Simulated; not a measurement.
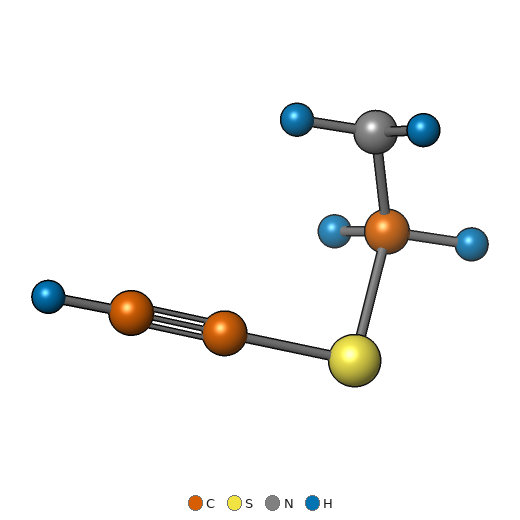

Starting geometry of the run.

Input:

```yaml
crystal:
  periodic: [false, false, false]
  atoms:
    - {symbol: C, position_ang: [-0.581829, -0.040640, 2.381191]}
    - {symbol: C, position_ang: [-0.128542, -0.666046, 1.453968]}
    - {symbol: S, position_ang: [0.524202, -1.518322, 0.172586]}
    - {symbol: C, position_ang: [-0.007236, -0.388384, -1.215702]}
    - {symbol: N, position_ang: [0.446062, 0.951444, -1.165155]}
    - {symbol: H, position_ang: [-0.991194, 0.489809, 3.207885]}
    - {symbol: H, position_ang: [0.375482, -0.899826, -2.100918]}
    - {symbol: H, position_ang: [-1.095981, -0.421275, -1.231551]}
    - {symbol: H, position_ang: [0.086444, 1.430914, -0.349031]}
    - {symbol: H, position_ang: [1.455791, 1.011129, -1.150373]}
basis:
  gaussian: {orbitals: "6-31G*"}
hamiltonian: {xc: {name: BLYP}}
md: {timestep: 1 fs, n_steps: 30, ensemble: nvt_langevin, temperature: 1000, initial_velocities: maxwell_boltzmann, friction: 0.01, seed: 296}
```

It was started with:

```sh
dft run in.yaml --threads 4 --pin off --events-out ev --progress --plain --max-ram 10444MiB
```

Result (its end):

```
mean field -15512.26923355 eV, -570.0653797393 hartree, gradient 2.0e-5 eV, S^2 0.000000; 1 other end points of the search recorded, 0 dependent functions left out
the calculation of the forces begins
reference -15512.26954440 eV, -570.0653911629 hartree; 23, 23 occupied and 66, 66 virtual orbitals, 1103 factors
md step    30: t =    30.00 fs  T =   968.0 K  F+E_penalty+E_count = -15512.26923355 eV  E_kin = 1.251244 eV  (31 SCF iters)
Total energy: -15512.26954440 eV, -570.0653911629 hartree
Atom 0 at    -0.485199    -0.148193     2.463861 Å, force     1.312164    -1.069702    -2.601531 eV/Å
Atom 1 at     0.094524    -0.595071     1.442668 Å, force    -1.217012    -0.077476     1.714501 eV/Å
Atom 2 at     0.555455    -1.626761     0.174574 Å, force     0.083819     0.974921    -0.290231 eV/Å
Atom 3 at     0.209373    -0.136530    -1.400993 Å, force     1.179544     0.619354     1.483931 eV/Å
Atom 4 at     0.330521     1.189755    -1.058427 Å, force    -0.803692     1.636093     0.169277 eV/Å
Atom 5 at    -0.654949     0.296214     3.393073 Å, force    -0.228891     0.690157     1.058005 eV/Å
Atom 6 at     0.923807    -0.437466    -2.111675 Å, force     1.246985    -0.699459    -0.929832 eV/Å
Atom 7 at    -0.742358    -0.463461    -1.639704 Å, force    -2.249851    -0.362905    -0.552239 eV/Å
Atom 8 at    -0.496085     1.819527    -0.836188 Å, force     1.345068    -1.322188    -0.040059 eV/Å
Atom 9 at     1.259924     1.634409    -0.970286 Å, force    -0.668135    -0.388795    -0.011822 eV/Å
Dipole moment:    -0.025779     0.720854    -0.527039 e Å
```

The run converged.

Timing: the run behind this (10 atoms in its input) needed 33 s on 4 threads (processor not recorded). The program was a development build.
